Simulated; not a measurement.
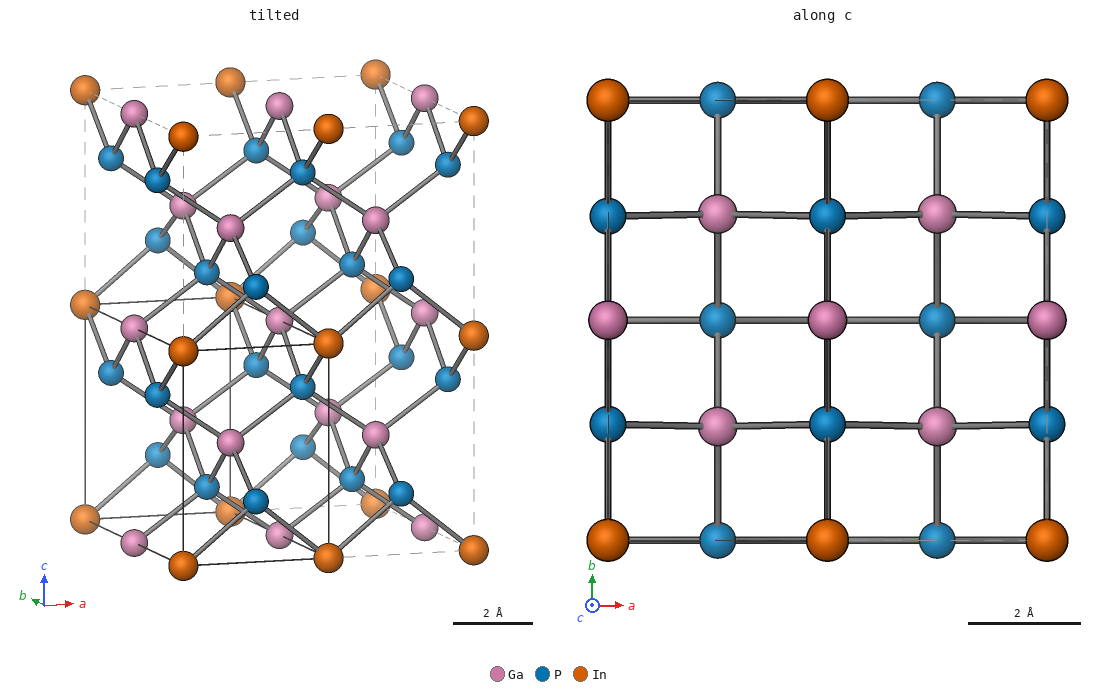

Ball-and-stick model, viewed slightly off an axis and along the c axis. 2×1×2 cells are drawn; the solid outline is the conventional unit cell.

InGa$_{3}$P$_{4}$, space group Pmm2 (No. 25), a = 3.93 Å, b = 7.87 Å, c = 5.57 Å, α = 90.00°, β = 90.00°, γ = 90.00°.

Run with difference of finished runs, DFT, HSE06, plane waves, PAW and these settings: plane waves up to 420 eV.

Question: How large a gap does the method give, if there is one?

Answer: A semiconductor at this level, with a gap of 2.16 eV.

The structure was taken from a structure type filled with these elements by a generator (whether the compound takes this form wasn't checked). Earlier steps of the study, as a rule a relaxation of our own, may have changed the cell and positions, so they can lie some per cent off the listed ones. It was the input of a calculation with the program.
